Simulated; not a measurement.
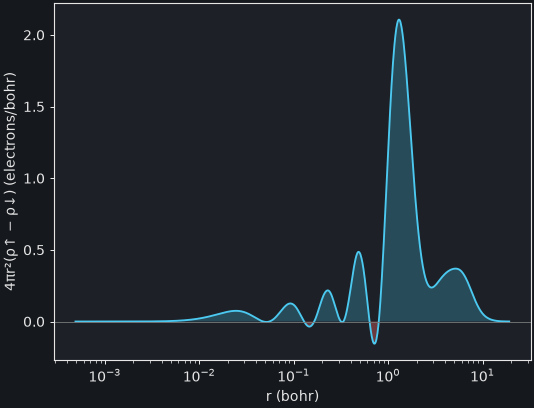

System: the Lr⁺ ion, configuration [Xe] 4f14 5d10 5f14 6s2 6p4 6f2 7s2 (high spin). Method: scalar-relativistic Kohn-Sham, HCTH/407, spin-polarised, spherical densities, finite nucleus; computed with the in-house radial solver.

The plot shows the radial spin density.

**Describe it and give its main numbers.**

The curve integrates to 4 unpaired electrons, held by 6p (+2) and 6f (+2). Its largest value, 2.11 electrons/bohr, lies near r = 1.3 bohr. Regions of the opposite sign hold 0.017 electrons in all, from the polarisation of filled shells.

The run behind this took 3.5 s (wall time) on one thread of AMD EPYC 7R43. The host was shared with other jobs, which can slow a run.
